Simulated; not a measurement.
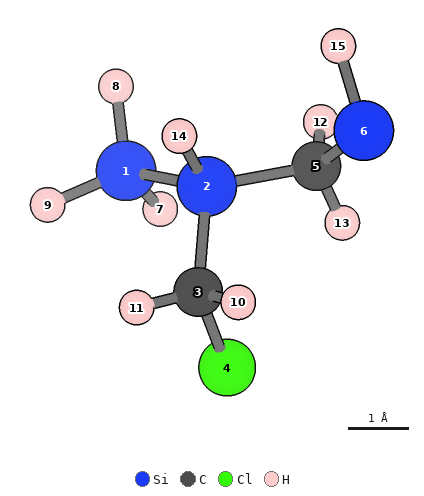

**Figure 1.** The structure as given in the input (ball-and-stick view, seen at a tilt; atoms are numbered from 1 in the order of the input).

# Molecular dynamics of C$_{2}$H$_{9}$ClSi$_{3}$ (part 1 of 3)

- system: C$_{2}$H$_{9}$ClSi$_{3}$
- method: RKS B3LYP-D4/STO-3G

It belongs to a series of runs on one base structure; here: dynamics from the start. Figures and captions count atoms from 1; the log counts them from 0 in places.

Input
```yaml
crystal:
  periodic: [false, false, false]
  atoms:
    - { symbol: Si, position_ang: [-0.89707, -2.006395, 0.345319] }
    - { symbol: Si, position_ang: [0.018902, 0.057626, 0.420791] }
    - { symbol: C, position_ang: [1.901443, -0.041746, 0.199117] }
    - { symbol: Cl, position_ang: [2.346969, -0.812301, -1.429799] }
    - { symbol: C, position_ang: [-0.654133, 1.253479, -0.880486] }
    - { symbol: Si, position_ang: [-0.494617, 3.01995, -0.172055] }
    - { symbol: H, position_ang: [-0.954362, -2.491691, -1.01613] }
    - { symbol: H, position_ang: [-2.244897, -1.969122, 0.869725] }
    - { symbol: H, position_ang: [-0.130674, -2.944311, 1.138218] }
    - { symbol: H, position_ang: [2.38033, 0.952542, 0.201377] }
    - { symbol: H, position_ang: [2.394412, -0.658293, 0.969749] }
    - { symbol: H, position_ang: [-1.691078, 0.96723, -1.1192] }
    - { symbol: H, position_ang: [-0.050199, 1.102822, -1.790809] }
    - { symbol: H, position_ang: [-0.145314, 0.627811, 1.746419] }
    - { symbol: H, position_ang: [-1.801611, 2.891499, 0.546965] }
basis:
  gaussian: { orbitals: STO-3G }
hamiltonian:
  xc: b3lyp
  dispersion: d4
md:
  timestep: 0.5
  n_steps: 166
  ensemble: nve
  temperature: 200.0
  initial_velocities: maxwell_boltzmann
  seed: 904003
scf:
  lower_state_search: "off"
```

Launch command:
```bash
dft run input.yaml --threads 1 --pin off --max-ram 2048MiB --backend cpu --events-out ev --progress --plain --runs-dir out
```

What the program printed
```
Engine: dft, x86_64-unknown-linux-gnu
Functional definition: B3LYP
  parameter a0 = 0.2
  parameter ax = 0.72
  parameter ac = 0.81
  exchange = (1 - a0 - ax)*slater_x + ax*b88_x + a0*exact_x
  correlation = (1 - ac)*vwn_rpa_c + ac*lyp_c
these checks for a lower state are left out or cut short: stability, starts, cluster_reference, orbital_swaps, neighbouring_geometries, increment
736 factors; integrals over basis functions are off by at most 2.0e-5 eV
mean field evaluation 1: about -37937.5810 eV, gradient 2.5e1 eV
mean field evaluation 2: about -37937.9456 eV, gradient 2.4e1 eV
mean field evaluation 4: about -37939.7944 eV, gradient 4.3e-1 eV
mean field evaluation 8: about -37939.7434 eV, gradient 2.8e-2 eV
mean field -37939.74341942 eV, -1394.2598541818 hartree, gradient 4.9e-6 eV, S^2 0.000000; 0 other end points of the search recorded, 0 dependent functions left out
the calculation of the forces begins
reference -37939.74366499 eV, -1394.2598632065 hartree; 40, 40 occupied and 15, 15 virtual orbitals, 736 factors
md step     0: t =     0.00 fs  T =   200.0 K  F+E_penalty+E_count = -37940.52529043 eV  E_kin = 0.336076 eV  conserved = -37940.18921444 eV  (13 SCF iters)
these checks for a lower state are left out or cut short: stability, starts, cluster_reference, orbital_swaps, neighbouring_geometries, increment
736 factors; integrals over basis functions are off by at most 2.0e-5 eV
mean field evaluation 16: about -37939.7904 eV, gradient 4.4e-1 eV
mean field -37939.74011907 eV, -1394.2597328963 hartree, gradient 1.8e-6 eV, S^2 0.000000; 0 other end points of the search recorded, 0 dependent functions left out
the calculation of the forces begins
reference -37939.74036463 eV, -1394.2597419204 hartree; 40, 40 occupied and 15, 15 virtual orbitals, 736 factors
md step     1: t =     0.50 fs  T =   198.1 K  F+E_penalty+E_count = -37940.52209425 eV  E_kin = 0.332914 eV  conserved = -37940.18918072 eV  (17 SCF iters, 3 dispersion substeps)
[... from here on the SCF iterations and repeated set-up lines of each step are left out, up to the last step ...]
md step     2: t =     1.00 fs  T =   192.5 K  F+E_penalty+E_count = -37940.51248252 eV  E_kin = 0.323394 eV  conserved = -37940.18908805 eV  (13 SCF iters, 3 dispersion substeps)
md step     3: t =     1.50 fs  T =   183.9 K  F+E_penalty+E_count = -37940.49793794 eV  E_kin = 0.308978 eV  conserved = -37940.18895978 eV  (13 SCF iters, 3 dispersion substeps)
md step     4: t =     2.00 fs  T =   173.6 K  F+E_penalty+E_count = -37940.48051328 eV  E_kin = 0.291690 eV  conserved = -37940.18882360 eV  (13 SCF iters, 3 dispersion substeps)
md step     5: t =     2.50 fs  T =   162.9 K  F+E_penalty+E_count = -37940.46237188 eV  E_kin = 0.273663 eV  conserved = -37940.18870904 eV  (13 SCF iters, 3 dispersion substeps)
md step     6: t =     3.00 fs  T =   152.8 K  F+E_penalty+E_count = -37940.44533011 eV  E_kin = 0.256692 eV  conserved = -37940.18863784 eV  (12 SCF iters, 3 dispersion substeps)
md step     7: t =     3.50 fs  T =   144.0 K  F+E_penalty+E_count = -37940.43052127 eV  E_kin = 0.241903 eV  conserved = -37940.18861821 eV  (12 SCF iters, 3 dispersion substeps)
md step     8: t =     4.00 fs  T =   136.6 K  F+E_penalty+E_count = -37940.41826518 eV  E_kin = 0.229622 eV  conserved = -37940.18864351 eV  (12 SCF iters, 3 dispersion substeps)
md step     9: t =     4.50 fs  T =   130.6 K  F+E_penalty+E_count = -37940.40817472 eV  E_kin = 0.219480 eV  conserved = -37940.18869462 eV  (13 SCF iters, 3 dispersion substeps)
md step    10: t =     5.00 fs  T =   125.4 K  F+E_penalty+E_count = -37940.39946022 eV  E_kin = 0.210714 eV  conserved = -37940.18874601 eV  (13 SCF iters, 3 dispersion substeps)
md step    11: t =     5.50 fs  T =   120.5 K  F+E_penalty+E_count = -37940.39132367 eV  E_kin = 0.202548 eV  conserved = -37940.18877598 eV  (13 SCF iters, 3 dispersion substeps)
md step    12: t =     6.00 fs  T =   115.8 K  F+E_penalty+E_count = -37940.38329439 eV  E_kin = 0.194520 eV  conserved = -37940.18877437 eV  (13 SCF iters, 3 dispersion substeps)
md step    13: t =     6.50 fs  T =   111.1 K  F+E_penalty+E_count = -37940.37538755 eV  E_kin = 0.186642 eV  conserved = -37940.18874507 eV  (13 SCF iters, 3 dispersion substeps)
md step    14: t =     7.00 fs  T =   106.7 K  F+E_penalty+E_count = -37940.36804911 eV  E_kin = 0.179348 eV  conserved = -37940.18870126 eV  (13 SCF iters, 3 dispersion substeps)
md step    15: t =     7.50 fs  T =   103.1 K  F+E_penalty+E_count = -37940.36195407 eV  E_kin = 0.173296 eV  conserved = -37940.18865774 eV  (13 SCF iters, 3 dispersion substeps)
md step    16: t =     8.00 fs  T =   100.7 K  F+E_penalty+E_count = -37940.35777958 eV  E_kin = 0.169156 eV  conserved = -37940.18862386 eV  (13 SCF iters, 3 dispersion substeps)
md step    17: t =     8.50 fs  T =    99.7 K  F+E_penalty+E_count = -37940.35605757 eV  E_kin = 0.167455 eV  conserved = -37940.18860211 eV  (13 SCF iters, 3 dispersion substeps)
md step    18: t =     9.00 fs  T =   100.3 K  F+E_penalty+E_count = -37940.35713247 eV  E_kin = 0.168541 eV  conserved = -37940.18859102 eV  (13 SCF iters, 3 dispersion substeps)
md step    19: t =     9.50 fs  T =   102.7 K  F+E_penalty+E_count = -37940.36117844 eV  E_kin = 0.172589 eV  conserved = -37940.18858965 eV  (13 SCF iters, 3 dispersion substeps)
md step    20: t =    10.00 fs  T =   106.9 K  F+E_penalty+E_count = -37940.36820865 eV  E_kin = 0.179608 eV  conserved = -37940.18860061 eV  (13 SCF iters, 3 dispersion substeps)
md step    21: t =    10.50 fs  T =   112.7 K  F+E_penalty+E_count = -37940.37803866 eV  E_kin = 0.189410 eV  conserved = -37940.18862828 eV  (13 SCF iters, 3 dispersion substeps)
md step    22: t =    11.00 fs  T =   119.9 K  F+E_penalty+E_count = -37940.39021974 eV  E_kin = 0.201543 eV  conserved = -37940.18867629 eV  (12 SCF iters, 3 dispersion substeps)
md step    23: t =    11.50 fs  T =   128.1 K  F+E_penalty+E_count = -37940.40398366 eV  E_kin = 0.215239 eV  conserved = -37940.18874460 eV  (12 SCF iters, 3 dispersion substeps)
md step    24: t =    12.00 fs  T =   136.5 K  F+E_penalty+E_count = -37940.41824359 eV  E_kin = 0.229416 eV  conserved = -37940.18882799 eV  (12 SCF iters, 3 dispersion substeps)
md step    25: t =    12.50 fs  T =   144.5 K  F+E_penalty+E_count = -37940.43167560 eV  E_kin = 0.242759 eV  conserved = -37940.18891628 eV  (13 SCF iters, 3 dispersion substeps)
md step    26: t =    13.00 fs  T =   151.1 K  F+E_penalty+E_count = -37940.44288126 eV  E_kin = 0.253886 eV  conserved = -37940.18899520 eV  (13 SCF iters, 3 dispersion substeps)
md step    27: t =    13.50 fs  T =   155.7 K  F+E_penalty+E_count = -37940.45061324 eV  E_kin = 0.261564 eV  conserved = -37940.18904917 eV  (13 SCF iters, 3 dispersion substeps)
md step    28: t =    14.00 fs  T =   157.7 K  F+E_penalty+E_count = -37940.45402510 eV  E_kin = 0.264961 eV  conserved = -37940.18906390 eV  (12 SCF iters, 3 dispersion substeps)
md step    29: t =    14.50 fs  T =   157.0 K  F+E_penalty+E_count = -37940.45289362 eV  E_kin = 0.263862 eV  conserved = -37940.18903152 eV  (12 SCF iters, 3 dispersion substeps)
md step    30: t =    15.00 fs  T =   154.0 K  F+E_penalty+E_count = -37940.44774161 eV  E_kin = 0.258788 eV  conserved = -37940.18895388 eV  (12 SCF iters, 3 dispersion substeps)
md step    31: t =    15.50 fs  T =   149.3 K  F+E_penalty+E_count = -37940.43979753 eV  E_kin = 0.250951 eV  conserved = -37940.18884649 eV  (12 SCF iters, 3 dispersion substeps)
md step    32: t =    16.00 fs  T =   144.0 K  F+E_penalty+E_count = -37940.43074971 eV  E_kin = 0.242014 eV  conserved = -37940.18873603 eV  (12 SCF iters, 3 dispersion substeps)
md step    33: t =    16.50 fs  T =   139.1 K  F+E_penalty+E_count = -37940.42232742 eV  E_kin = 0.233674 eV  conserved = -37940.18865321 eV  (12 SCF iters, 3 dispersion substeps)
md step    34: t =    17.00 fs  T =   135.2 K  F+E_penalty+E_count = -37940.41582239 eV  E_kin = 0.227200 eV  conserved = -37940.18862205 eV  (12 SCF iters, 3 dispersion substeps)
md step    35: t =    17.50 fs  T =   132.7 K  F+E_penalty+E_count = -37940.41171962 eV  E_kin = 0.223070 eV  conserved = -37940.18864944 eV  (12 SCF iters, 3 dispersion substeps)
md step    36: t =    18.00 fs  T =   131.4 K  F+E_penalty+E_count = -37940.40959199 eV  E_kin = 0.220871 eV  conserved = -37940.18872122 eV  (12 SCF iters, 3 dispersion substeps)
md step    37: t =    18.50 fs  T =   130.6 K  F+E_penalty+E_count = -37940.40831448 eV  E_kin = 0.219506 eV  conserved = -37940.18880892 eV  (12 SCF iters, 3 dispersion substeps)
md step    38: t =    19.00 fs  T =   129.5 K  F+E_penalty+E_count = -37940.40651344 eV  E_kin = 0.217635 eV  conserved = -37940.18887891 eV  (12 SCF iters, 3 dispersion substeps)
md step    39: t =    19.50 fs  T =   127.5 K  F+E_penalty+E_count = -37940.40308452 eV  E_kin = 0.214179 eV  conserved = -37940.18890594 eV  (12 SCF iters, 3 dispersion substeps)
md step    40: t =    20.00 fs  T =   124.2 K  F+E_penalty+E_count = -37940.39758765 eV  E_kin = 0.208708 eV  conserved = -37940.18887965 eV  (13 SCF iters, 3 dispersion substeps)
md step    41: t =    20.50 fs  T =   120.0 K  F+E_penalty+E_count = -37940.39040422 eV  E_kin = 0.201595 eV  conserved = -37940.18880876 eV  (13 SCF iters, 3 dispersion substeps)
md step    42: t =    21.00 fs  T =   115.4 K  F+E_penalty+E_count = -37940.38262038 eV  E_kin = 0.193906 eV  conserved = -37940.18871389 eV  (13 SCF iters, 3 dispersion substeps)
md step    43: t =    21.50 fs  T =   111.3 K  F+E_penalty+E_count = -37940.37570518 eV  E_kin = 0.187083 eV  conserved = -37940.18862212 eV  (13 SCF iters, 3 dispersion substeps)
md step    44: t =    22.00 fs  T =   108.6 K  F+E_penalty+E_count = -37940.37108651 eV  E_kin = 0.182528 eV  conserved = -37940.18855877 eV  (13 SCF iters, 3 dispersion substeps)
md step    45: t =    22.50 fs  T =   107.8 K  F+E_penalty+E_count = -37940.36975216 eV  E_kin = 0.181212 eV  conserved = -37940.18854059 eV  (13 SCF iters, 3 dispersion substeps)
md step    46: t =    23.00 fs  T =   109.2 K  F+E_penalty+E_count = -37940.37198537 eV  E_kin = 0.183414 eV  conserved = -37940.18857149 eV  (13 SCF iters, 3 dispersion substeps)
md step    47: t =    23.50 fs  T =   112.3 K  F+E_penalty+E_count = -37940.37730355 eV  E_kin = 0.188662 eV  conserved = -37940.18864114 eV  (12 SCF iters, 3 dispersion substeps)
md step    48: t =    24.00 fs  T =   116.6 K  F+E_penalty+E_count = -37940.38461430 eV  E_kin = 0.195885 eV  conserved = -37940.18872963 eV  (12 SCF iters, 3 dispersion substeps)
md step    49: t =    24.50 fs  T =   121.2 K  F+E_penalty+E_count = -37940.39253188 eV  E_kin = 0.203719 eV  conserved = -37940.18881280 eV  (12 SCF iters, 3 dispersion substeps)
md step    50: t =    25.00 fs  T =   125.5 K  F+E_penalty+E_count = -37940.39975281 eV  E_kin = 0.210882 eV  conserved = -37940.18887068 eV  (13 SCF iters, 3 dispersion substeps)
md step    51: t =    25.50 fs  T =   128.8 K  F+E_penalty+E_count = -37940.40536165 eV  E_kin = 0.216467 eV  conserved = -37940.18889492 eV  (12 SCF iters, 3 dispersion substeps)
md step    52: t =    26.00 fs  T =   131.0 K  F+E_penalty+E_count = -37940.40896191 eV  E_kin = 0.220071 eV  conserved = -37940.18889054 eV  (12 SCF iters, 3 dispersion substeps)
md step    53: t =    26.50 fs  T =   132.0 K  F+E_penalty+E_count = -37940.41060145 eV  E_kin = 0.221729 eV  conserved = -37940.18887212 eV  (12 SCF iters, 3 dispersion substeps)
md step    54: t =    27.00 fs  T =   131.9 K  F+E_penalty+E_count = -37940.41055231 eV  E_kin = 0.221697 eV  conserved = -37940.18885519 eV  (12 SCF iters, 3 dispersion substeps)
md step    55: t =    27.50 fs  T =   131.1 K  F+E_penalty+E_count = -37940.40907272 eV  E_kin = 0.220224 eV  conserved = -37940.18884825 eV  (12 SCF iters, 3 dispersion substeps)
md step    56: t =    28.00 fs  T =   129.4 K  F+E_penalty+E_count = -37940.40627469 eV  E_kin = 0.217425 eV  conserved = -37940.18884965 eV  (12 SCF iters, 3 dispersion substeps)
md step    57: t =    28.50 fs  T =   126.9 K  F+E_penalty+E_count = -37940.40214701 eV  E_kin = 0.213297 eV  conserved = -37940.18885012 eV  (12 SCF iters, 3 dispersion substeps)
md step    58: t =    29.00 fs  T =   123.7 K  F+E_penalty+E_count = -37940.39669047 eV  E_kin = 0.207849 eV  conserved = -37940.18884100 eV  (13 SCF iters, 3 dispersion substeps)
md step    59: t =    29.50 fs  T =   119.8 K  F+E_penalty+E_count = -37940.39005703 eV  E_kin = 0.201239 eV  conserved = -37940.18881796 eV  (13 SCF iters, 3 dispersion substeps)
md step    60: t =    30.00 fs  T =   115.3 K  F+E_penalty+E_count = -37940.38261008 eV  E_kin = 0.193825 eV  conserved = -37940.18878490 eV  (13 SCF iters, 3 dispersion substeps)
md step    61: t =    30.50 fs  T =   110.8 K  F+E_penalty+E_count = -37940.37486795 eV  E_kin = 0.186118 eV  conserved = -37940.18875042 eV  (13 SCF iters, 3 dispersion substeps)
md step    62: t =    31.00 fs  T =   106.3 K  F+E_penalty+E_count = -37940.36737056 eV  E_kin = 0.178646 eV  conserved = -37940.18872479 eV  (13 SCF iters, 3 dispersion substeps)
md step    63: t =    31.50 fs  T =   102.2 K  F+E_penalty+E_count = -37940.36053071 eV  E_kin = 0.171818 eV  conserved = -37940.18871313 eV  (13 SCF iters, 3 dispersion substeps)
md step    64: t =    32.00 fs  T =    98.7 K  F+E_penalty+E_count = -37940.35454308 eV  E_kin = 0.165827 eV  conserved = -37940.18871590 eV  (13 SCF iters, 3 dispersion substeps)
md step    65: t =    32.50 fs  T =    95.6 K  F+E_penalty+E_count = -37940.34937513 eV  E_kin = 0.160647 eV  conserved = -37940.18872824 eV  (13 SCF iters, 3 dispersion substeps)
md step    66: t =    33.00 fs  T =    92.9 K  F+E_penalty+E_count = -37940.34484086 eV  E_kin = 0.156099 eV  conserved = -37940.18874206 eV  (13 SCF iters, 3 dispersion substeps)
md step    67: t =    33.50 fs  T =    90.4 K  F+E_penalty+E_count = -37940.34072602 eV  E_kin = 0.151977 eV  conserved = -37940.18874888 eV  (13 SCF iters, 3 dispersion substeps)
md step    68: t =    34.00 fs  T =    88.2 K  F+E_penalty+E_count = -37940.33692259 eV  E_kin = 0.148180 eV  conserved = -37940.18874227 eV  (13 SCF iters, 3 dispersion substeps)
md step    69: t =    34.50 fs  T =    86.2 K  F+E_penalty+E_count = -37940.33353112 eV  E_kin = 0.144811 eV  conserved = -37940.18872019 eV  (13 SCF iters, 3 dispersion substeps)
md step    70: t =    35.00 fs  T =    84.6 K  F+E_penalty+E_count = -37940.33089383 eV  E_kin = 0.142208 eV  conserved = -37940.18868618 eV  (13 SCF iters, 3 dispersion substeps)
md step    71: t =    35.50 fs  T =    83.8 K  F+E_penalty+E_count = -37940.32953562 eV  E_kin = 0.140885 eV  conserved = -37940.18865099 eV  (13 SCF iters, 3 dispersion substeps)
md step    72: t =    36.00 fs  T =    84.1 K  F+E_penalty+E_count = -37940.33000540 eV  E_kin = 0.141378 eV  conserved = -37940.18862753 eV  (13 SCF iters, 3 dispersion substeps)
md step    73: t =    36.50 fs  T =    85.7 K  F+E_penalty+E_count = -37940.33266441 eV  E_kin = 0.144036 eV  conserved = -37940.18862877 eV  (13 SCF iters, 3 dispersion substeps)
md step    74: t =    37.00 fs  T =    88.6 K  F+E_penalty+E_count = -37940.33748970 eV  E_kin = 0.148830 eV  conserved = -37940.18865991 eV  (13 SCF iters, 3 dispersion substeps)
```

Run time: the B3LYP-D4/STO-3G dynamics run behind this (15 atoms in its input) took 5.5 min of wall time on one thread of Intel Xeon 6975P-C (Granite Rapids), with a peak memory of 0.15 GiB. The host was shared, and the program was a development build.
